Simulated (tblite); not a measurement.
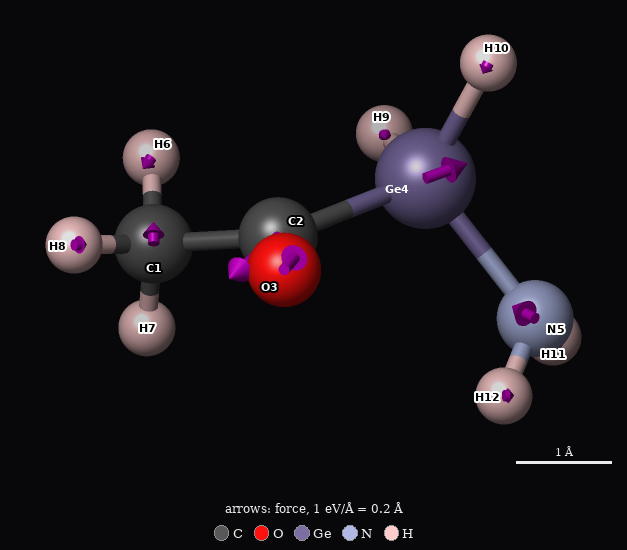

Starting geometry of C$_{2}$H$_{7}$GeNO (charge +1, multiplicity 2) with the computed forces as purple arrows. The picture is a ball-and-stick view, seen at a tilt.

Level of theory: GFN2-xTB geometry optimisation, gas phase (tblite 0.8.0). 

> Is this structure relaxed? If not, where do the atoms go?

It isn't relaxed: the largest force vector, on C2, is 5.59 eV/Å. The final displacements have little in common with the starting forces (cosine between the two patterns 0.24). H12 moves most after the best rigid fit: 0.94 Å. By element the largest moves are H 0.94 Å, O 0.27 Å, C 0.24 Å, N 0.21 Å, Ge 0.11 Å. Near-neighbour distances that change, for instance: C2–Ge4 1.938 → 2.240 Å, Ge4–N5 1.874 → 1.761 Å, Ge4–H10 1.555 → 1.497 Å, C2–O3 1.222 → 1.167 Å. Bond angles that change, for instance: Ge4–N5–H11 106.8° → 125.1°, C1–C2–O3 118.9° → 137.0°, H9–Ge4–H10 107.2° → 123.8°. Among other motions, groups turn about C1–C2 by about 30°. After 94 geometry steps the energy has fallen by 99.9 kJ/mol.

Cost: the GFN2-xTB geometry optimisation behind this (12 atoms in its input) took 0.38 s on one thread of Intel Xeon Platinum 8488C, with a peak memory of 0.18 GiB. The host was shared with other jobs, which can slow a run.
